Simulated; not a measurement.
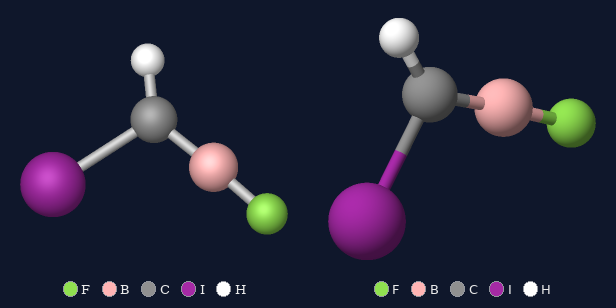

Figure made from data computed with an electronic-structure code.

Both panels show the same species.

What does the picture show?

Formula CHBFI. The point group is Cs. All atoms lie on one plane. Coordination: 1 B linear; 1 C trigonal planar.

Cost: the run behind this (5 atoms in its input) took 41 s (wall time) on 2 threads of Arm Neoverse V1. The host was shared, and the program was a development build.
